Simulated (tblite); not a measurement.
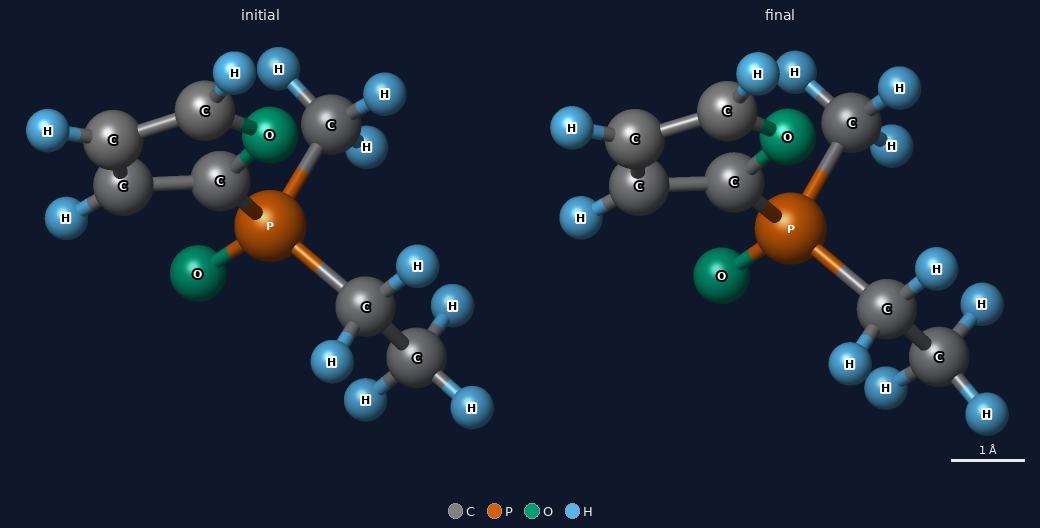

The structure of C$_{7}$H$_{11}$O$_{2}$P before (left) and after (right) a relaxation, at one scale.

A ball-and-stick model, seen from a free direction.

Computed with tblite 0.8.0, GFN2-xTB geometry optimisation, gas phase. 

> Describe what moved and what it gained.

The largest moves after the best rigid fit, 0.17 Å, are those of H atoms. Largest moves by element: H 0.17 Å, C 0.09 Å, O 0.07 Å, P 0.07 Å. Some distances before and after: C–P 1.720 → 1.805 Å, O–P 1.509 → 1.466 Å, C–P 1.803 → 1.844 Å, C–O 1.367 → 1.340 Å. Among the angles between lasting bonds that change: P–C–O 125.2° → 120.2°, P–C–C 125.4° → 129.7°, C–C–P 114.0° → 109.7°. Over 70 geometry steps the energy falls by 6.10 kcal/mol.
